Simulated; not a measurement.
# Calculations on CH5FGeOSi

## 1. Relaxation

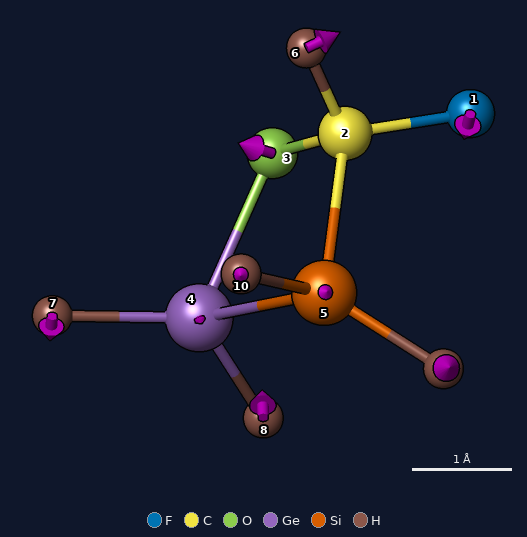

This is a relaxation of CH₅FGeOSi. The starting structure is drawn; purple arrows show the displacements, at their true length. The two geometries are superimposed by the best rigid fit.

A ball-and-stick model, seen from a free direction.

The run was meant to prepare an end point of a later path (hydrogen shift) calculation, from a guessed geometry; whether the relaxed structure still is that end point isn't judged here.

These are results of RKS PBE-D4/def2-SVP, not measurements. (no spin polarisation; force threshold 0.02 eV/Å; at most 50 steps)

Question: Describe the change and its energy.

Answer: After 8 accepted moves (10 points after the start) the energy has fallen by 0.616 eV. The largest force component goes from 2 to 0.019 eV/Å. The line search rejected the trial steps at points 8, 9 of the run, counted from 0. The largest move after the best rigid fit is that of the O atom, 0.49 Å. By element the largest moves are O 0.49 Å, H 0.45 Å, F 0.43 Å, Si 0.14 Å, Ge 0.08 Å, C 0.03 Å. Near-neighbour distances that change, for instance: Ge–Si 2.248 → 2.394 Å, C–F 1.337 → 1.409 Å, H–Si 1.433 → 1.504 Å, C–Si 1.889 → 1.958 Å. Bond angles that change, for instance: Si–Ge–H 111.1° → 122.6°, H–Ge–H 121.0° → 109.6°, H–Si–H 121.3° → 110.1°. The run took 47 s on 2 threads of Intel(R) Xeon(R) Platinum 8259CL CPU @ 2.50GHz (Skylake/Cascade Lake) (shared host), peak memory 0.2 GiB.

## 2. Relaxation

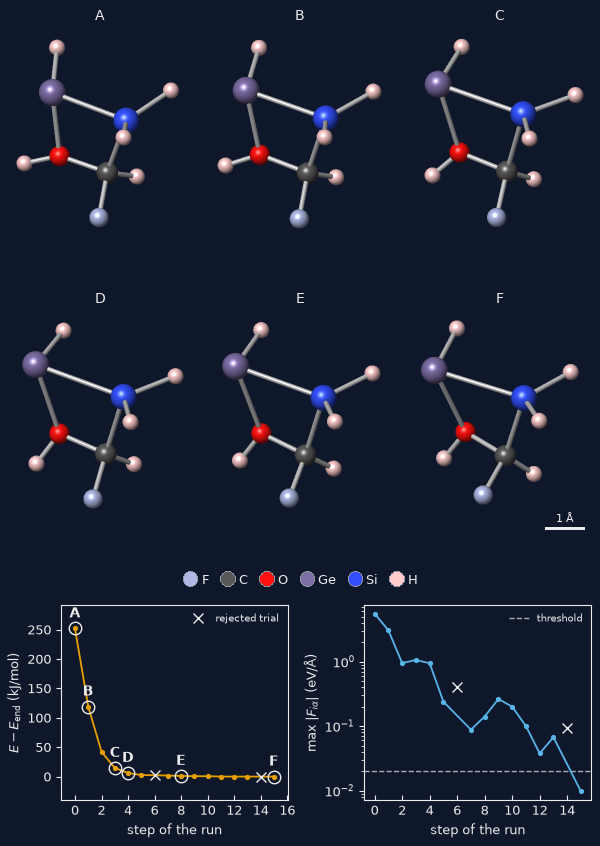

Frames of a relaxation of CH$_{5}$FGeOSi, marked on the history of the run. Style: ball-and-stick. Shown from a free direction.

The run was meant to prepare an end point of a later path (hydrogen shift) calculation, from a guessed geometry; whether the relaxed structure still is that end point isn't judged here.

Method: RKS PBE-D4/def2-SVP. Settings: no spin polarisation; force threshold 0.02 eV/Å; at most 50 steps.

Describe the path.

Over 13 accepted moves (15 points after the start) the energy falls by 252.0 kJ/mol. Largest force component: 5.5 eV/Å at the start, 0.0097 eV/Å at the end. The line search rejected the trial steps at points 6, 14 of the run, counted from 0. The atom that moves furthest after the best rigid fit is an H atom (0.71 Å). Largest moves by element: H 0.71 Å, Ge 0.59 Å, F 0.46 Å, O 0.36 Å, Si 0.16 Å, C 0.05 Å. Some distances before and after: Ge–O 1.848 → 2.294 Å, Ge–Si 2.248 → 2.489 Å, Ge–H 1.504 → 1.613 Å, H–Si 1.433 → 1.507 Å. Among the angles between lasting bonds that change: C–O–H 150.7° → 110.6°, O–Ge–H 114.0° → 86.9°, Si–Ge–H 115.7° → 89.7°. The run took 58 s on 2 threads of Intel(R) Xeon(R) Platinum 8259CL CPU @ 2.50GHz (Skylake/Cascade Lake), with other jobs on the host, peak memory 0.2 GiB. From step 0 to 1: the Ge atom moves most (0.19 Å), energy −132.8 kJ/mol. From step 1 to 3: an H atom moves most (0.31 Å), energy −104.5 kJ/mol. From step 3 to 4: an H atom moves most (0.18 Å), energy −8.48 kJ/mol. From step 4 to 8: an H atom moves most (0.21 Å), energy −5.04 kJ/mol. From step 8 to 15: the F atom moves most (0.20 Å), energy −1.16 kJ/mol.

| step | E − E(0), kJ/mol | largest force component, eV/Å | note |
| --- | --- | --- | --- |
| 0 | 0.00 | 5.5444 |  |
| 1 | -132.79 | 3.0557 |  |
| 2 | -209.65 | 0.9500 |  |
| 3 | -237.33 | 1.0591 |  |
| 4 | -245.81 | 0.9439 |  |
| 5 | -249.23 | 0.2392 |  |
| 6 | -248.98 | 0.4053 | rejected |
| 7 | -250.14 | 0.0881 |  |
| 8 | -250.86 | 0.1406 |  |
| 9 | -251.31 | 0.2629 |  |
| 10 | -251.35 | 0.2002 |  |
| 11 | -251.90 | 0.1000 |  |
| 12 | -251.95 | 0.0378 |  |
| 13 | -251.98 | 0.0673 |  |
| 14 | -251.96 | 0.0919 | rejected |
| 15 | -252.01 | 0.0097 |  |

## 3. Path

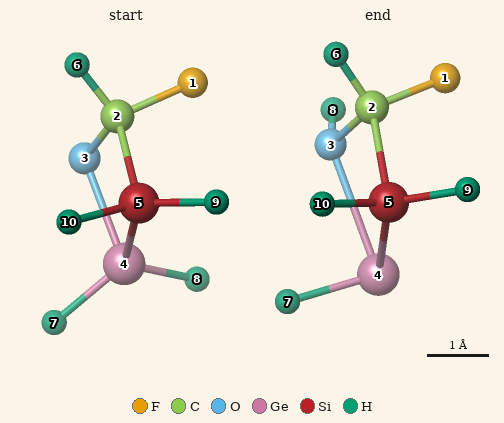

The two relaxed end points of a path for CH$_{5}$FGeOSi. The picture is a ball-and-stick view, seen from a free direction.

Level of theory: RKS PBE-D4/def2-SVP.

Set-up: 9 movable images; climbing image; force threshold 0.05 eV/Å; iteration limit 33.

Start:
```xyz
10

F    -1.9169   -0.4980    0.7898
C    -0.6551    0.0651    1.0644
O     0.3336   -0.9149    1.0611
Ge    0.9233   -0.9706   -0.7207
Si   -0.1708    1.1465   -0.4947
H    -0.7231    0.5261    2.0768
H     2.4670   -1.1381   -0.6902
H     0.2836   -2.1671   -1.4795
H    -1.2558    1.6399   -1.4115
H     0.7974    2.2598   -0.1923
```

End:
```xyz
10

F    -1.9100   -0.5762    0.3151
C    -0.6643   -0.1184    0.7124
O     0.2788   -1.1950    0.5489
Ge    0.9634   -0.9186   -1.6226
Si    0.0465    1.1571   -0.5990
H    -0.7375    0.1352    1.7955
H     2.4189   -0.5594   -1.0264
H    -0.0873   -2.0325    0.9086
H    -1.1341    1.9018   -1.1659
H     0.9089    2.1548    0.1365
```

### Predict the minimum-energy path and its barrier.

Forward barrier 2.03 eV, backward barrier 1.37 eV, with image 4 at the top; the reaction energy is +0.67 eV. A hydrogen atom shifts from one atom to another. Breaking: Ge4–H8 (1.55 → 1.63 at the top → 2.96 Å). Forming: O3–H8 (2.83 → 1.45 at the top → 0.98 Å). The band converged in 13 iterations. The largest component of the band force went from 23 to 0.022 eV/Å. The climbing image converged on the top of the path. Its vibrational analysis gives one imaginary mode (1238i cm⁻¹), as a transition state must have.

Energies of the converged images:

```tsv
image	path (Å)	E (eV)
0	0.00	0.000
1	0.48	0.034
2	0.96	0.310
3	1.44	1.234
4	1.92	2.031
5	2.22	1.580
6	2.51	1.105
7	2.81	0.899
8	3.10	0.746
9	3.40	0.675
10	3.69	0.666
```

The geometry at the top of the path:

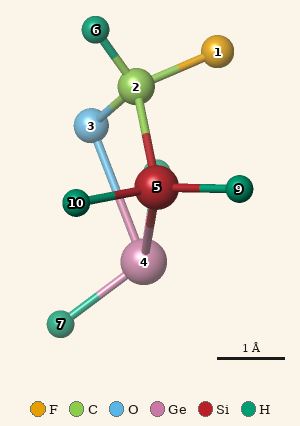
